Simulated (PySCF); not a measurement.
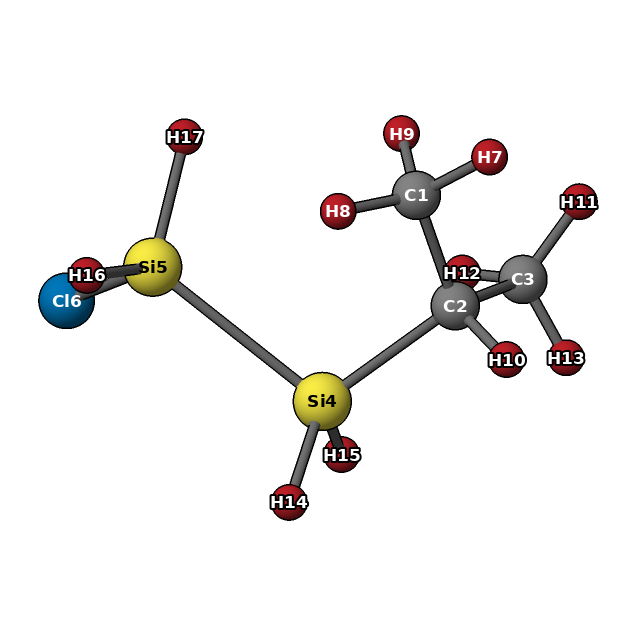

The questions are on isotropic NMR shieldings of the Si atoms. Geometry: a frame of a GFN2-xTB molecular-dynamics simulation, not a minimum. Method: GIAO PBE0/pcSseg-1 NMR shielding, non-relativistic, gas phase (PySCF 2.14.0).

Give the isotropic NMR shieldings of the Si atoms atom by atom.

| atom | σ (ppm) |
| --- | --- |
| Si4 | 380.0 |
| Si5 | 373.0 |

Cost: the PBE0/pcSseg-1 NMR shielding run behind this (17 atoms in its input) needed 62 s of wall time on one thread (processor not recorded).
